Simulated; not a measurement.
```
atom    x (Å)    y (Å)    z (Å)
   C  -1.3570   1.8442  -2.3707
   C  -1.7421   1.8799  -0.8731
   C  -0.6821   2.6148  -0.0450
   C  -1.9853   0.4714  -0.3213
  Be  -1.0808   3.3211  -3.1028
  Cl  -0.7967   4.9249  -3.9127
   H  -0.4443   1.2225  -2.4871
   H  -2.1375   1.3019  -2.9405
   H  -2.6897   2.4432  -0.7773
   H  -0.9523   2.6517   1.0227
   H  -0.5461   3.6556  -0.3872
   H   0.2956   2.1089  -0.1242
   H  -2.2960   0.4962   0.7365
   H  -1.0650  -0.1344  -0.3869
   H  -2.7688  -0.0521  -0.8922
```

Geometry: B3LYP-D3(BJ)/def2-SVP.

All numbers below come from isolated molecule in a Gaussian basis; Kohn-Sham density functional theory, functional PBE0.

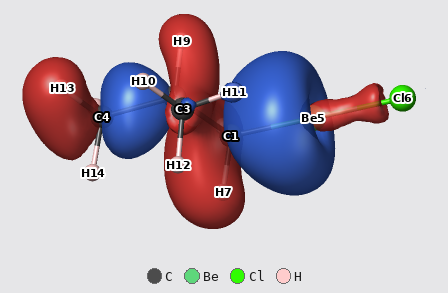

C4H9BeCl (SMILES CC(C)[CH2][Be][Cl]). The HOMO at ±0.08 Å⁻³ᐟ² (red and blue are the two phases), seen from one side.

Describe this orbital and give its energy.

Answer. By Hirshfeld shares it lies mainly on C1 (about 40 %), Be5 (about 20 %), C4 (about 10 %) and C2 (about 10 %). Its energy is −8.22 eV.

The run behind this (15 atoms in its input) took 8.7 s (wall time) on 2 threads of Arm Neoverse V1. Command: `dft run input.yaml --threads 2 --pin off --max-ram 4350MiB --events-out events.jsonl --progress --plain --runs-dir runs`. The host was shared, so the time is rough. The program was a development build.
